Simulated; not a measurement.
# Barriers and T(E) in SiC/AlN/ZrN, part 4 of 6

Aim: where the metal's Fermi level sits in the semiconductor's gap in SiC/AlN/ZrN, and what the stack passes. The semiconductor is SiC zinc blende(111), undoped, with its far face capped by hydrogen, and the metal is ZrN rock salt(111), with AlN zinc blende(111) between them (whole bilayers). After relaxation the nearest pair at the metal is Zr–Al at 3.25 Å, at a slant. The common net has a side of 3.097 Å, which strains the semiconductor by +0.0 %, the layer between by -0.5 % and the metal by -4.8 %, against typed lattice constants near PBE's. The first steps treat the bulk crystals alone.

PBE DFT, plane waves, PAW files (the session's first sound run).

So far. Step 4 (Relaxing the interfaces): The largest force component on a free atom ends at 0.013 eV/Å. At one or more of this run's solves the program warned of density in the dipole ramp over its bound, where dipole, forces and levels can be off.

**5. The contact's transmission, atomic planes in the barrier 4, gap between the electrodes 7.82 Å**

This step: PBE DFT, plane waves, PAW files; ballistic transmission by layer matching between semi-infinite leads.

System of this step: SiC/AlN/ZrN. The cell holds 32 atoms: 7 C, 7 Si, 8 N, 2 Al, 7 Zr and 1 H. Its edges and angles: a = 3.097 Å, b = 3.097 Å, c = 55.217 Å, α = 90.0°, β = 90.0°, γ = 120.0°. Regions: left electrode, 14 atoms (7 C and 7 Si); barrier, 4 atoms (2 N and 2 Al); right electrode, 13 atoms (7 Zr and 6 N). Vacuum lies along c.

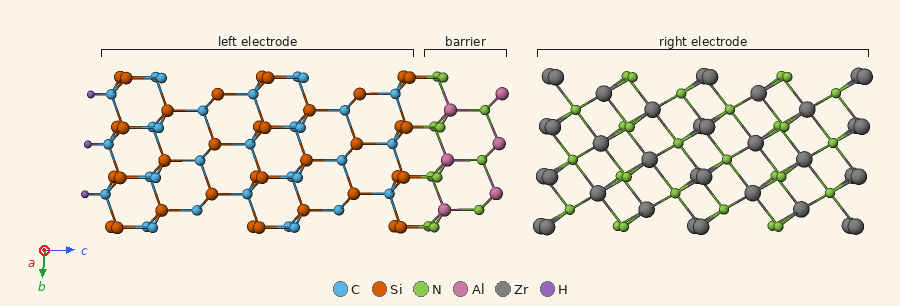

The cell of this step (carbon blue, silicon orange, nitrogen green, aluminium pink, zirconium grey, hydrogen purple). Bonds to atoms that aren't drawn are left out. 1×3×1 cells are drawn. Some periodic images of atoms are drawn too.

The semiconductor is one lead and the metal the other. The lead's open channels mark its band edges against the Fermi level.

File input.yaml:

```yaml
crystal:
  lattice:
    - [3.097, 0.0, 0.0]
    - [-1.5485, 2.6820806755, 0.0]
    - [0.0, 0.0, 55.2173525128]
  atoms:
    - { symbol: C, position: [0.66666667, 0.33333333, 0.1466930164] }
    - { symbol: Si, position: [0.0, 0.0, 0.1581406739] }
    - { symbol: C, position: [0.0, 0.0, 0.1924879037] }
    - { symbol: Si, position: [0.33333333, 0.66666667, 0.2039355611] }
    - { symbol: C, position: [0.33333333, 0.66666667, 0.2382827909] }
    - { symbol: Si, position: [0.66666667, 0.33333333, 0.2497304483] }
    - { symbol: C, position: [0.66666667, 0.33333333, 0.2840776781] }
    - { symbol: Si, position: [0.0, 0.0, 0.2955253355] }
    - { symbol: C, position: [0.0, 0.0, 0.3298725653] }
    - { symbol: Si, position: [0.33333333, 0.66666667, 0.3413202227] }
    - { symbol: C, position: [0.33333333, 0.66666667, 0.3756674525] }
    - { symbol: Si, position: [0.66666667, 0.33333333, 0.38711511] }
    - { symbol: C, position: [0.66666667, 0.33333333, 0.4216830005] }
    - { symbol: Si, position: [0.0, 0.0, 0.4325478958] }
    - { symbol: "N", position: [0.0, 0.0, 0.4651067276] }
    - { symbol: Al, position: [0.33333333, 0.66666667, 0.4778313501] }
    - { symbol: "N", position: [0.33333333, 0.66666667, 0.5113676013] }
    - { symbol: Al, position: [0.66666667, 0.33333333, 0.5250415077] }
    - { symbol: Zr, position: [0.0, 0.0, 0.5742115886] }
    - { symbol: "N", position: [0.33333333, 0.66666667, 0.5991461164] }
    - { symbol: Zr, position: [0.66666667, 0.33333333, 0.6235439575] }
    - { symbol: "N", position: [0.0, 0.0, 0.6485123875] }
    - { symbol: Zr, position: [0.33333333, 0.66666667, 0.6734808175] }
    - { symbol: "N", position: [0.66666667, 0.33333333, 0.6984492475] }
    - { symbol: Zr, position: [0.0, 0.0, 0.7234176774] }
    - { symbol: "N", position: [0.33333333, 0.66666667, 0.7483861074] }
    - { symbol: Zr, position: [0.66666667, 0.33333333, 0.7733545374] }
    - { symbol: "N", position: [0.0, 0.0, 0.7983229674] }
    - { symbol: Zr, position: [0.33333333, 0.66666667, 0.8232913974] }
    - { symbol: "N", position: [0.66666667, 0.33333333, 0.8482598274] }
    - { symbol: Zr, position: [0.0, 0.0, 0.8732282574] }
    - { symbol: H, position: [0.66666667, 0.33333333, 0.1267717426] }
kpoints:
  mp_grid: { grid: [12, 12, 1] }
scf:
  occupations: { method: fermi_dirac, width: 0.1 }
  max_iter: 150
hamiltonian:
  xc: pbe
efield:
  axis: 3
  dipole_correction: true
output:
  transmission:
    kmesh: [18, 18]
    e_range: [-2.5, 2.5]
    de: 0.05
    leads: [[5, 7], [24, 26]]
  dos: { projected: true, e_range: [-6, 5], de: 0.05 }
  write_potential: true
  write_density: true
  volumetric_format: npy
  elf: true
```

On the command line:

```sh
dft run input.yaml --threads 4 --pin off --max-ram 16384MiB --backend cpu --events-out ev --progress --plain --runs-dir out
```

Numbers of over 12 decimals in the logs are rounded to 6 here.

The log of the run:

```text
[...]
Crystal: 32 atoms, lattice volume = 458.658 Å³
Basis set: ecut = 420 eV, 8909 PW (Γ)
Bands: 126, of which v1, the nominal top of the filled ones, is band 94 counted from 1 (93 counted from 0)
Symmetry: 6 space group operations
[...]
k-points: 19 of 144 (time reversal used)
[...]
SCF iter   1: F=—  HF=-39684.174835 eV  |F-HF|=—  |Δ(HF+E_count)|=         —  Δρ=1.02e-2  dr2=4.31e1  ethr=1.77e-3  p=-0.078 e·Å  D=-3.09e-2 V/Å  ΔV_dip=1.71 eV  dr2_dipole=9.84e-4  V_vac-E_F(+/−)=5.36/3.72 eV  ⟨swp⟩=9.0  Hψ=12498  notcnv=0  defer=125
[...]
SCF iter  15: F=-39683.592224 eV  HF=-39683.592224 eV  |F-HF|=1.96e-8  |Δ(HF+E_count)|=   1.24e-7  Δρ=3.33e-6  dr2=9.07e-8  ethr=5.35e-11  p=-0.080 e·Å  D=-3.14e-2 V/Å  ΔV_dip=1.73 eV  dr2_dipole=4.05e-10  V_vac-E_F(+/−)=4.46/2.75 eV  ⟨swp⟩=20.4  Hψ=12892  notcnv=0
[...]
SCF 1 converged in 15 iterations: F = -39683.592224 eV  dr2 = 9.07e-8
[...]
transmission: 168 of 1665 steps passed
transmission: 334 of 1665 steps passed
[...]
transmission: 1665 of 1665 steps passed
WARN: The output density's exchange-correlation potential varies sharply where the density is thin. Do not read a vacuum level from v_tot or v_xc, or from such a field of the output density. On a cell that repeats whose density bears no net charge and no dipole along the vacuum's axis use v_es (v_loc + v_h of the components); under efield.dipole_correction with no amplitude use v_es + v_field, which holds any externa [...]
SCF converged after 15 iterations
Free energy (F): -39683.592224 eV
[...]
Internal energy: -39683.381151 eV  (E = F + TS)
E sigma→0 (E₀):  -39683.486687 eV
Entropy (-TS):   -0.211073 eV (-6.596 meV/atom)
Fermi energy:    9.889359 eV
Dipole field:    D = -0.031411 V/Å  (p = -0.079619 e·Å, saw-weighted, corrected)
Work function:   Φ+ = 4.4627 eV (in doubt: plateau slope 1.6e-1 eV/Å)   Φ− = 2.7533 eV
[...]
--- Band table (eV; the first three rows and the last of 19) ---
  k-point 0: bands = [... 90 lower, 8.9059, 9.3273, 9.7380, 9.9480, 9.9480, 10.3095, 10.3095, 10.3631, ... 28 higher]
  k-point 1: bands = [... 90 lower, 8.9671, 9.2976, 9.5509, 9.9048, 10.1319, 10.1348, 10.4254, 10.4669, ... 28 higher]
  k-point 2: bands = [... 90 lower, 8.6713, 9.0381, 9.4323, 9.7479, 10.0728, 10.4549, 10.6363, 10.6782, ... 28 higher]
  k-point 18: bands = [... 90 lower, 9.7169, 9.8639, 10.9079, 10.9393, 10.9476, 11.0376, 11.1634, 11.4931, ... 28 higher]
--- Transmission ---
  basis      : 73 plane waves across, 45 finite elements along
  points     : 37, standing for a mesh of 18 x 18
  energies   : 101 from -2.500000 to 2.500000 eV about the Fermi level, 0.050000 eV apart; the leads are filled to 0.000000 eV, and channels, transmission and decay are at 0.000000 eV
  crystal 0  : C1Si1, at the sites [5, 7], period 2.5287 Å, over 15.17 Å; its Hamiltonian steps by up to 105.3 meV: too much for a lead, lay more layers or, if its atoms are ordered, name the step of that order
    offset         : up to 0.0000 Å between an atom of the period and one for which it stands
    channels       : 2.777778e-2 a spin
    conductance    : none, the energies end too early or step too widely for 300 K: set another output.transmission.e_range or a lower de, or, where they end at an eighth of basis.ecutwfc, a higher one
    slowest decay  : 0.0759 /Å at (0.4444, 0.0556)
  crystal 1  : Zr1N1, at the sites [24, 26], period 2.7574 Å, over 15.17 Å; its Hamiltonian steps by up to 40.3 meV: too much for a lead, lay more layers or, if its atoms are ordered, name the step of that order
[...]
channels       : 1.148148e0 a spin
[...]
slowest decay  : 0.0690 /Å at (0.2778, 0.2778)
  junction   : crystal 0 to crystal 1, 16.95 to 39.77 Å
    transmission   : 1.145449e-3 a spin
[...]
```

Elapsed: 2.4 min, on 4 threads of Arm Neoverse V2, shared host; peak memory 2.2 GiB; 9.3 min of CPU time.

This step gave:

```yaml
free_energy: -39683.5922 eV
fermi_energy: 9.889 eV
level_to_which_the_leads_are_filled: 0 eV from the Fermi level
transmission_at_the_fermi_level_a_spin_zone_mean: 0.001145
channels_of_the_lower_lead: 0.02778
channels_of_the_upper_lead: 1.148
potential_step_in_the_lower_lead: 105.3 meV
potential_step_in_the_upper_lead: 40.3 meV
```

One spin. The transmission, zone mean by energy, zero at the Fermi level:

| energy (eV) | transmission, zone mean |
| --- | --- |
| -2.5000 | 2.8e-4 |
| -2.2500 | 2.7e-4 |
| -2.0000 | 0.00200 |
| -1.7500 | 0 |
| -1.5000 | 0 |
| -1.2500 | 0 |
| -1.0000 | 0 |
| -0.7500 | 0 |
| -0.5000 | 0 |
| -0.2500 | 0 |
| 0.0000 | 0.00115 |
| 0.2500 | 0.00910 |
| 0.5000 | 0.0444 |
| 0.6500 | 0.0680 |
| 0.7500 | 0.0575 |
| 0.8000 | 0.0728 |
| 0.9500 | 0.0723 |
| 1.0000 | 0.0646 |
| 1.2500 | 0.0395 |
| 1.5000 | 0.0532 |
| 1.7500 | 0.0535 |
| 1.8500 | 0.0732 |
| 2.0000 | 0.0586 |
| 2.2500 | 0.0704 |
| 2.4500 | 0.126 |
| 2.5000 | 0.109 |

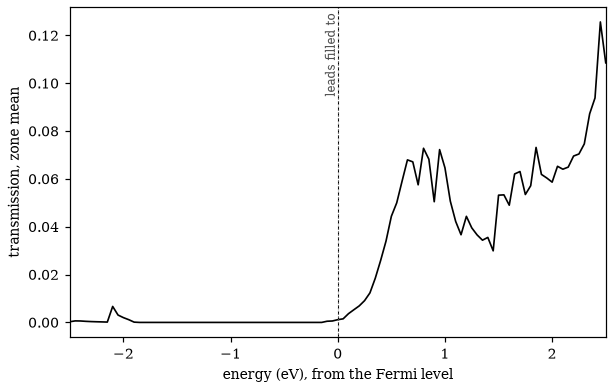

Transmission, zone mean against energy.

One spin. Open channels, zone mean against energy, zero at the Fermi level:

| energy (eV) | lower lead | upper lead |
| --- | --- | --- |
| -2.500 | 0.972 | 0.201 |
| -2.000 | 0.435 | 0.417 |
| -1.500 | 0 | 0.583 |
| -1.000 | 0 | 0.772 |
| -0.500 | 0 | 1.03 |
| 0.000 | 0.0278 | 1.15 |
| 0.500 | 0.139 | 1.5 |
| 1.000 | 0.306 | 1.59 |
| 1.500 | 0.472 | 1.78 |
| 2.000 | 0.602 | 1.77 |
| 2.500 | 0.898 | 1.85 |

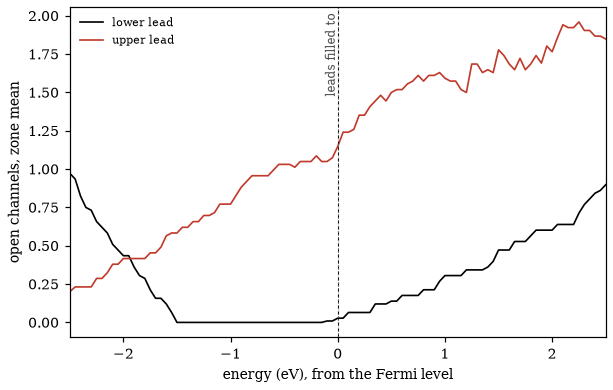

Open channels, zone mean, plotted against energy.

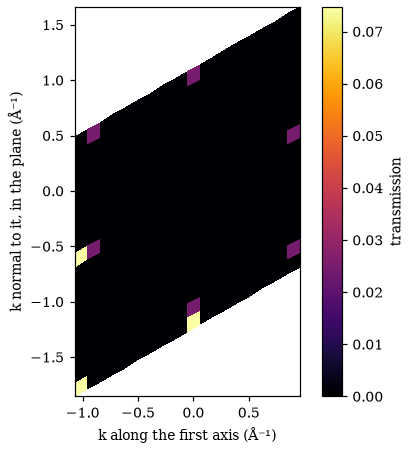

Transmission over k1 and k2. At 0.0000 eV from the Fermi level.

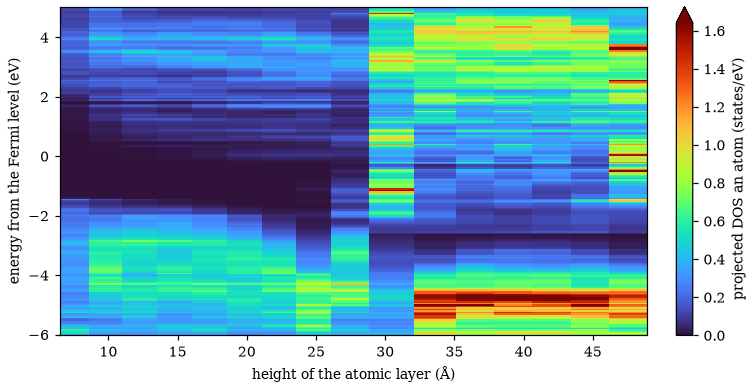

Projected DOS an atom over height of the atomic layer and energy from the Fermi level. Layers: H C Si C Si C Si C Si C Si C Si C Si N Al N Al Zr N Zr N Zr N Zr N Zr N Zr N Zr; projections on atoms miss part of the total, and the computed bands can run out at the top of the range; a column is the mean of 2 neighbouring layers, the last of those left over.

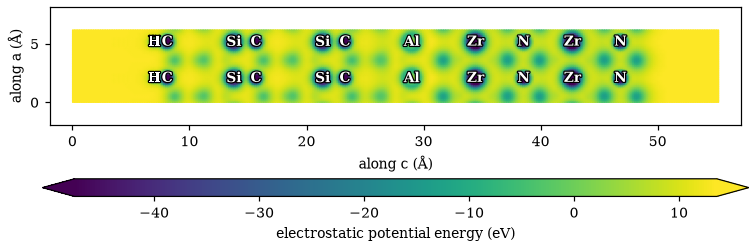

Electrostatic potential energy in the ca plane at fractional y = 0.333, with atoms of C and Si and Al and Zr and N and H within 0.2 Å of it. With pseudopotentials it is smooth inside the atoms' cores, unlike the true potential.

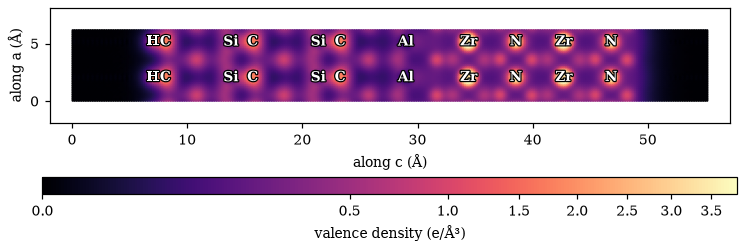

Valence density in the ca plane at fractional y = 0.333, with atoms of C and Si and Al and Zr and N and H within 0.2 Å of it. It is the smooth field of the valence electrons, not physical close to the nuclei. The colour scale is stretched toward low values.

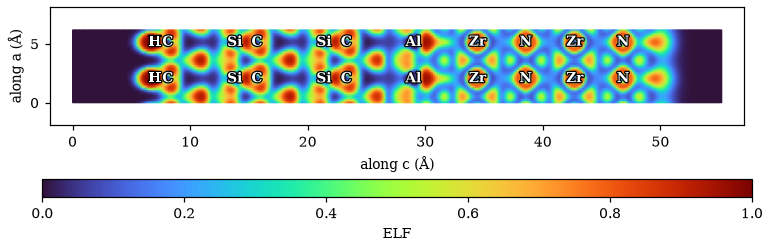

ELF in the ca plane at fractional y = 0.333, with atoms of C and Si and Al and Zr and N and H within 0.2 Å of it. It is the smooth field of the valence electrons, not physical close to the nuclei.

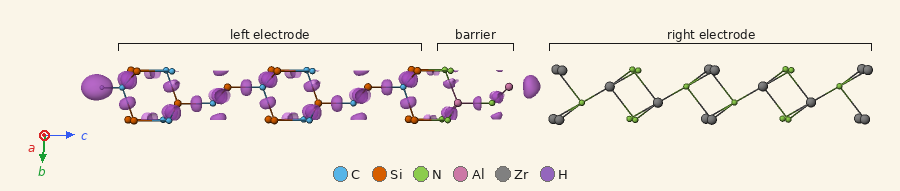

Surface of ELF = 0.85. Bonds to atoms that aren't drawn are left out. H lies hidden behind other atoms in this view.

The semiconductor's channels close between -1.55 and -0.10 eV. In the worse lead the potential repeats within 105 meV, which the program flags as too much for a lead, so a field runs through the lead, as a polar stacking gives, or the lead is short. At one or more of this run's solves the program warned of density in the dipole ramp over its bound, where dipole, forces and levels can be off.

(Part 4 of 6 ends here.)

[Logs are printed without paths, hosts, clocks, repeated set-up lines and the standing remarks that a program may print on its own settings, such as how far it seeks lower states.]

[Hosts, paths, dates, database ids (printed as entryN), source tags and the programs' standing remarks are cut or masked in the printed files.]
